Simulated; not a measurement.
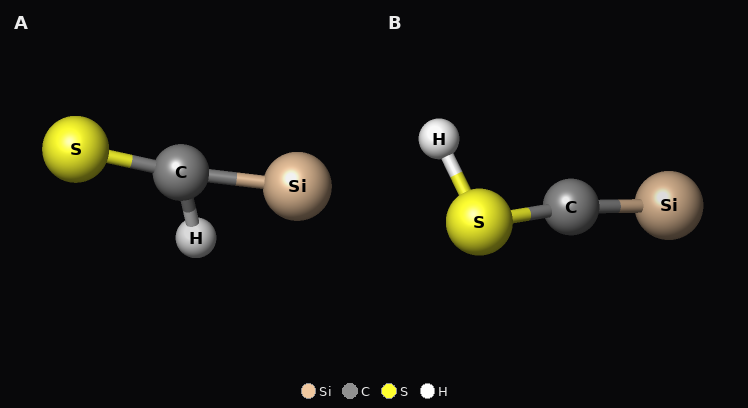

2 stationary structures of one formula. State: neutral, doublet. Geometries: PBE0-D4/def2-TZVP. Electronic energies: UHF-CCSD(T) (frozen core)/def2-TZVPP, without zero-point energy. No frequency run is at hand to confirm each as a minimum.

> Which is lowest in energy, and by how much?

A is lowest; B lies 5.6 kcal/mol above it.

The determinant isn't a pure spin state (⟨S²⟩ up to 0.92).

Timing: two timed runs behind this (CCSD(T)/def2-TZVPP; inputs of 4 atoms) needed 37 s of wall time each, on 2 threads of Intel Xeon Platinum 8175M. The hosts were shared with other jobs. The program was a development build.
